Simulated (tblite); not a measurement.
**C$_{4}$H$_{10}$OSi: geometry relaxation**

C$_{4}$H$_{10}$OSi, computed with GFN2-xTB geometry optimisation, gas phase (tblite 0.8.0).

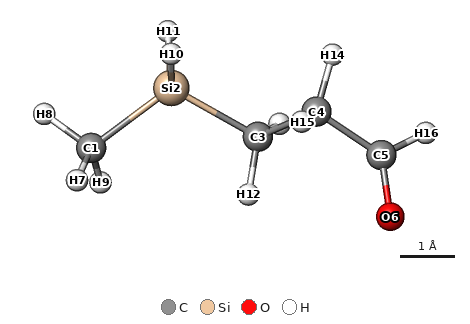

Figure 1. The input geometry (ball-and-stick view, seen at a tilt; atoms are numbered from 1 in the order of the input).

### Input file
```
{"job": {"kind": "relax", "xc": "GFN2-xTB", "basis": "xTB"}, "charge": 0, "multiplicity": 1}
C      2.671600     0.232900    -0.368100
Si     1.164400    -0.745300     0.143800
C     -0.417800     0.066900    -0.379400
C     -1.530200    -0.093200     0.648600
C     -2.712000     0.602000     0.094600
O     -2.867000     1.801900     0.117100
H      2.925900     1.054600     0.305000
H      3.535900    -0.450100    -0.408700
H      2.529400     0.589000    -1.420000
H      1.130900    -0.972100     1.595300
H      1.234600    -2.043300    -0.526400
H     -0.228500     1.132100    -0.541100
H     -0.800900    -0.445300    -1.282300
H     -1.839300    -1.151300     0.776200
H     -1.276400     0.388500     1.629400
H     -3.528100     0.041600    -0.395400
```

The first line tells a small driver script what to run in tblite; the rest is the geometry in Å.

Machine: 1 CPU thread, shared host.

Run as:
```bash
OMP_NUM_THREADS=1 python <driver script> task.json out
```

### Log
```
step      E/eV     max force
  0    -528.18439    1.859
  1    -528.29274    1.778
  2    -528.35114    1.060
  3    -528.39190    0.430
  4    -528.41635    0.237
  5    -528.42166    0.181
  6    -528.42816    0.149
  7    -528.43117    0.143
  8    -528.43420    0.140
  9    -528.43622    0.104
 10    -528.43842    0.111
 11    -528.44077    0.142
 12    -528.44322    0.165
 13    -528.44505    0.112
 14    -528.44618    0.075
 15    -528.44707    0.074
 16    -528.44813    0.105
 17    -528.44944    0.110
 18    -528.45086    0.101
 19    -528.45217    0.101
 20    -528.45329    0.079
 21    -528.45429    0.077
 22    -528.45519    0.073
 23    -528.45600    0.079
 24    -528.45692    0.081
 25    -528.45823    0.112
 26    -528.46023    0.135
 27    -528.46298    0.179
 28    -528.46578    0.126
 29    -528.46772    0.136
 30    -528.46918    0.200
 31    -528.46938    0.338
 32    -528.47201    0.099
 33    -528.47347    0.095
 34    -528.47518    0.086
 35    -528.47590    0.103
 36    -528.47715    0.166
 37    -528.47860    0.158
 38    -528.48008    0.124
 39    -528.48095    0.124
 40    -528.48220    0.104
 41    -528.48327    0.070
 42    -528.48412    0.069
 43    -528.48469    0.165
 44    -528.48531    0.143
 45    -528.48612    0.090
 46    -528.48701    0.064
 47    -528.48786    0.075
 48    -528.48872    0.110
 49    -528.48948    0.093
 50    -528.49006    0.081
 51    -528.49033    0.138
 52    -528.49061    0.043
 53    -528.49078    0.028
 54    -528.49107    0.043
 55    -528.49123    0.049
 56    -528.49150    0.048
 57    -528.49186    0.049
 58    -528.49245    0.067
 59    -528.49304    0.064
 60    -528.49348    0.046
 61    -528.49381    0.041
 62    -528.49422    0.056
 63    -528.49480    0.087
 64    -528.49530    0.218
 65    -528.49599    0.068
 66    -528.49653    0.056
 67    -528.49734    0.074
 68    -528.49787    0.088
 69    -528.49881    0.096
 70    -528.49937    0.129
 71    -528.49982    0.061
 72    -528.50029    0.083
 73    -528.50123    0.114
 74    -528.50189    0.113
 75    -528.50254    0.056
 76    -528.50305    0.056
 77    -528.50372    0.054
 78    -528.50431    0.111
 79    -528.50492    0.053
 80    -528.50527    0.040
 81    -528.50563    0.089
 82    -528.50582    0.064
 83    -528.50617    0.055
 84    -528.50647    0.030
 85    -528.50665    0.029
 86    -528.50686    0.034
 87    -528.50708    0.039
 88    -528.50736    0.081
 89    -528.50771    0.053
 90    -528.50834    0.048
 91    -528.50994    0.076
 92    -528.51070    0.090
 93    -528.51132    0.068
 94    -528.51154    0.119
 95    -528.51234    0.058
 96    -528.51293    0.050
 97    -528.51389    0.053
 98    -528.51461    0.060
 99    -528.51533    0.065
100    -528.51596    0.063
101    -528.51668    0.070
102    -528.51736    0.060
103    -528.51802    0.057
104    -528.51862    0.069
105    -528.51928    0.056
106    -528.51980    0.045
107    -528.52034    0.042
108    -528.52068    0.035
109    -528.52099    0.061
110    -528.52132    0.073
111    -528.52164    0.068
112    -528.52187    0.042
113    -528.52202    0.029
114    -528.52212    0.022
115    -528.52220    0.018
116    -528.52225    0.016
117    -528.52229    0.013
118    -528.52232    0.015
119    -528.52233    0.015
120    -528.52235    0.013
121    -528.52237    0.012
122    -528.52238    0.008
```

### Trajectory as extended XYZ (Å, eV, eV/Å), 7 of the 123 frames kept, from step=0 to step=122
```
16
Properties=species:S:1:pos:R:3:forces:R:3 step=0 energy=-528.18439
C     2.6716    0.2329   -0.3681    0.6890   0.0480  -0.9710
Si    1.1644   -0.7453    0.1438    0.6150  -0.9430   0.6780
C    -0.4178    0.0669   -0.3794   -0.7830  -0.0430  -0.3530
C    -1.5302   -0.0932    0.6486   -0.5350  -0.4050   0.8600
C    -2.7120    0.6020    0.0946   -0.9510   1.5890  -0.1680
O    -2.8670    1.8019    0.1171    0.2620  -0.1700   0.1140
H     2.9259    1.0546    0.3050   -0.1180  -0.1030  -0.3770
H     3.5359   -0.4501   -0.4087   -0.2820   0.3930   0.1160
H     2.5294    0.5890   -1.4200    0.2230   0.0330   0.9780
H     1.1309   -0.9721    1.5953    0.0620   0.0170   0.0120
H     1.2346   -2.0433   -0.5264   -0.0070  -0.2140  -0.0230
H    -0.2285    1.1321   -0.5411   -0.3720  -0.1650  -0.2960
H    -0.8009   -0.4453   -1.2823    0.3120   0.6990   0.0530
H    -1.8393   -1.1513    0.7762    0.6470   0.4240   0.1880
H    -1.2764    0.3885    1.6294   -0.0530  -0.5250  -0.7830
H    -3.5281    0.0416   -0.3954    0.2920  -0.6340  -0.0260
16
Properties=species:S:1:pos:R:3:forces:R:3 step=20 energy=-528.45329
C     2.6728    0.2045   -0.4023    0.0160   0.0150  -0.0080
Si    1.1801   -0.8316    0.1406   -0.0580  -0.0060   0.0160
C    -0.4341    0.0560   -0.3856    0.0170   0.0080  -0.0170
C    -1.5640   -0.0791    0.6467    0.0460   0.0260  -0.0110
C    -2.7559    0.6513    0.1032   -0.0230  -0.0260   0.0000
O    -2.9491    1.8309    0.2014    0.0120   0.0060   0.0410
H     2.8244    1.0423    0.2711   -0.0070   0.0440   0.0270
H     3.5817   -0.3877   -0.3859    0.0150  -0.0220  -0.0090
H     2.5623    0.6131   -1.4022   -0.0310  -0.0520  -0.0370
H     1.2059   -0.9726    1.6010   -0.0180   0.0000   0.0360
H     1.2002   -2.1764   -0.4496    0.0000   0.0120  -0.0330
H    -0.2392    1.1200   -0.5346   -0.0260  -0.0150  -0.0170
H    -0.7858   -0.3353   -1.3433    0.0310   0.0170   0.0200
H    -1.7979   -1.1315    0.8152    0.0160   0.0730   0.0250
H    -1.2484    0.3930    1.5773    0.0030  -0.0540   0.0350
H    -3.4607    0.0119   -0.4646    0.0070  -0.0260  -0.0700
16
Properties=species:S:1:pos:R:3:forces:R:3 step=41 energy=-528.48327
C     2.6446    0.1844   -0.4293    0.0280  -0.0200  -0.0230
Si    1.1713   -0.8502    0.1701    0.0150   0.0450  -0.0180
C    -0.4078    0.0847   -0.3636   -0.0620  -0.0060   0.0310
C    -1.5360   -0.0470    0.6654   -0.0500   0.0240   0.0150
C    -2.7390    0.6442    0.0997   -0.0030  -0.0190  -0.0150
O    -3.1709    1.7046    0.4564   -0.0060  -0.0350   0.0030
H     2.7333    1.1138    0.1289   -0.0190  -0.0440  -0.0120
H     3.5791   -0.3544   -0.3198    0.0370  -0.0270   0.0510
H     2.5467    0.4424   -1.4807   -0.0300   0.0020   0.0020
H     1.1758   -1.0057    1.6300    0.0420   0.0400   0.0020
H     1.1502   -2.1926   -0.4247    0.0250   0.0050  -0.0310
H    -0.1967    1.1461   -0.5067    0.0010  -0.0170   0.0050
H    -0.7666   -0.2918   -1.3229    0.0300  -0.0120  -0.0240
H    -1.7597   -1.1008    0.8453   -0.0010   0.0440  -0.0350
H    -1.2416    0.4264    1.6021   -0.0210  -0.0100   0.0120
H    -3.1902    0.1048   -0.7616    0.0130   0.0300   0.0360
16
Properties=species:S:1:pos:R:3:forces:R:3 step=61 energy=-528.49381
C     2.6723    0.1540   -0.4540    0.0090   0.0070  -0.0090
Si    1.1809   -0.8260    0.1839   -0.0140  -0.0090  -0.0110
C    -0.4087    0.0974   -0.3436   -0.0050   0.0310  -0.0040
C    -1.5589   -0.0377    0.6567   -0.0030  -0.0070   0.0090
C    -2.7721    0.6480    0.1036   -0.0090   0.0070   0.0170
O    -3.3347    1.5878    0.5911    0.0190  -0.0160   0.0040
H     2.7398    1.1292    0.0201   -0.0090   0.0050   0.0080
H     3.5998   -0.3713   -0.2502    0.0030  -0.0060  -0.0170
H     2.6107    0.3165   -1.5263    0.0210  -0.0120  -0.0120
H     1.2544   -0.9463    1.6443   -0.0340   0.0170   0.0070
H     1.1407   -2.1677   -0.4101    0.0120  -0.0370   0.0130
H    -0.1931    1.1587   -0.4736   -0.0100   0.0370  -0.0070
H    -0.7463   -0.2688   -1.3154    0.0270  -0.0080  -0.0010
H    -1.7965   -1.0920    0.8125    0.0100  -0.0200  -0.0270
H    -1.2831    0.4058    1.6136   -0.0320   0.0130   0.0110
H    -3.1130    0.2214   -0.8638    0.0170   0.0000   0.0180
16
Properties=species:S:1:pos:R:3:forces:R:3 step=81 energy=-528.50563
C     2.7163    0.0881   -0.5031    0.0020  -0.0140  -0.0080
Si    1.1749   -0.7469    0.2179    0.0050  -0.0130   0.0210
C    -0.3973    0.1818   -0.3460    0.0120   0.0140   0.0180
C    -1.5681   -0.0690    0.6055   -0.0010  -0.0040  -0.0010
C    -2.8118    0.6225    0.1368   -0.0360   0.0380   0.0250
O    -3.4919    1.3636    0.7905    0.0560  -0.0460  -0.0520
H     2.7881    1.1252   -0.1875    0.0060   0.0030  -0.0220
H     3.6187   -0.4172   -0.1731   -0.0120  -0.0030   0.0100
H     2.7139    0.0690   -1.5891   -0.0150   0.0250  -0.0040
H     1.2289   -0.7216    1.6857    0.0210   0.0040  -0.0100
H     1.0817   -2.1408   -0.2357   -0.0060  -0.0120   0.0020
H    -0.2065    1.2547   -0.3934   -0.0110   0.0280   0.0110
H    -0.6829   -0.1253   -1.3540    0.0050  -0.0050   0.0140
H    -1.7776   -1.1413    0.6394   -0.0190  -0.0090   0.0090
H    -1.3264    0.2689    1.6139   -0.0060  -0.0120   0.0010
H    -3.0676    0.3973   -0.9192   -0.0010   0.0060  -0.0130
16
Properties=species:S:1:pos:R:3:forces:R:3 step=102 energy=-528.51736
C     2.7049    0.0194   -0.5972    0.0140   0.0090  -0.0150
Si    1.1932   -0.6613    0.3218    0.0180   0.0020   0.0270
C    -0.3743    0.2745   -0.2309    0.0110  -0.0180  -0.0030
C    -1.6037   -0.1566    0.5675   -0.0080  -0.0060   0.0080
C    -2.8047    0.5992    0.0892   -0.0110  -0.0380   0.0070
O    -3.5688    1.2148    0.7766   -0.0370   0.0360   0.0150
H     2.8114    1.0902   -0.4471   -0.0150   0.0010  -0.0080
H     3.6169   -0.4481   -0.2399   -0.0070  -0.0260   0.0020
H     2.6451   -0.1587   -1.6664   -0.0130   0.0030  -0.0190
H     1.3866   -0.4752    1.7651   -0.0270  -0.0080   0.0080
H     0.9772   -2.0866    0.0324    0.0440   0.0090  -0.0010
H    -0.2408    1.3520   -0.1211    0.0140  -0.0060   0.0200
H    -0.5746    0.0933   -1.2891    0.0570   0.0160  -0.0090
H    -1.7833   -1.2227    0.4042   -0.0190   0.0150   0.0030
H    -1.4660    0.0088    1.6374    0.0060   0.0130  -0.0360
H    -2.9267    0.5660   -1.0138   -0.0290  -0.0010   0.0000
16
Properties=species:S:1:pos:R:3:forces:R:3 step=122 energy=-528.52238
C     2.6867    0.0066   -0.6221    0.0010   0.0000   0.0010
Si    1.2068   -0.6506    0.3644    0.0010   0.0000  -0.0030
C    -0.3567    0.2909   -0.1928   -0.0020   0.0030  -0.0010
C    -1.6133   -0.1704    0.5458    0.0030  -0.0020   0.0000
C    -2.8100    0.5950    0.0681    0.0050  -0.0040   0.0030
O    -3.5749    1.2059    0.7596   -0.0040   0.0070   0.0020
H     2.8044    1.0794   -0.4977    0.0010  -0.0020   0.0000
H     3.6085   -0.4635   -0.2948    0.0010  -0.0050  -0.0050
H     2.5773   -0.1910   -1.6848    0.0030   0.0050   0.0040
H     1.4093   -0.4383    1.8021    0.0000   0.0010   0.0040
H     1.0125   -2.0836    0.1030   -0.0030   0.0030   0.0010
H    -0.2254    1.3615   -0.0249   -0.0030  -0.0010  -0.0010
H    -0.5104    0.1624   -1.2662    0.0000   0.0030   0.0000
H    -1.7866   -1.2299    0.3411   -0.0030   0.0000  -0.0010
H    -1.5034   -0.0389    1.6228    0.0000  -0.0020   0.0010
H    -2.9324    0.5736   -1.0349    0.0000  -0.0060  -0.0040
```

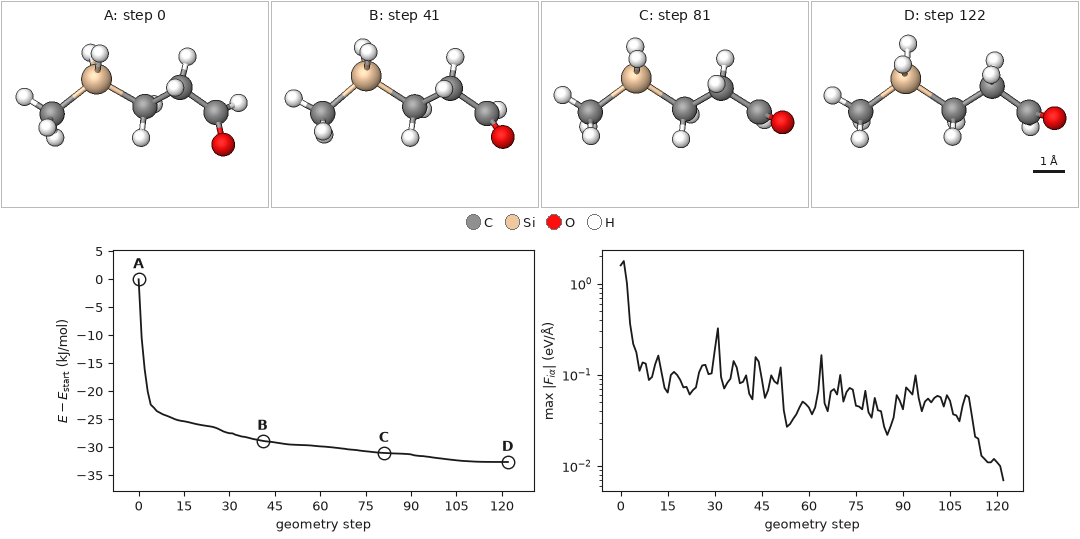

Figure 2. Frames of the relaxation (ball-and-stick view, seen at a tilt) above the curves, on which the letters mark them (steps are counted from 0).

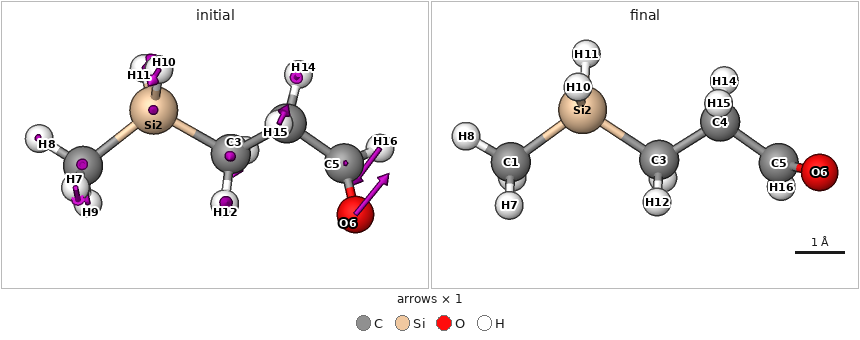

Figure 3. Before (left) and after (right) the relaxation, at one scale (ball-and-stick view, seen at a tilt). The pink arrows give the displacements, at true length. The largest move after the best rigid fit is that of O6, 1.15 Å. By element the largest moves are O 1.15 Å, H 1.03 Å, C 0.32 Å, Si 0.23 Å. Among the contacts that change: Si2–C3 1.854 → 1.908 Å, C1–H9 1.120 → 1.086 Å, C1–Si2 1.868 → 1.896 Å, C4–C5 1.479 → 1.499 Å. Among the angles that change: C4–C5–H16 121.2° → 113.3°, H12–C3–H13 113.0° → 106.5°, O6–C5–H16 114.6° → 120.8°. The energy falls by 32.6 kJ/mol in 122 geometry steps. The largest force component goes from 1.6 to 0.007 eV/Å. (Atoms are counted from 1 in the order of the input.)

### Key numbers

| quantity | value |
| --- | --- |
| outcome | converged |
| total energy | −528.5224 eV |
| wall time | 0.69 s |
| peak memory | 0.18 GiB |

Hardware: one thread of Arm Neoverse V1. The machine was shared with other jobs.
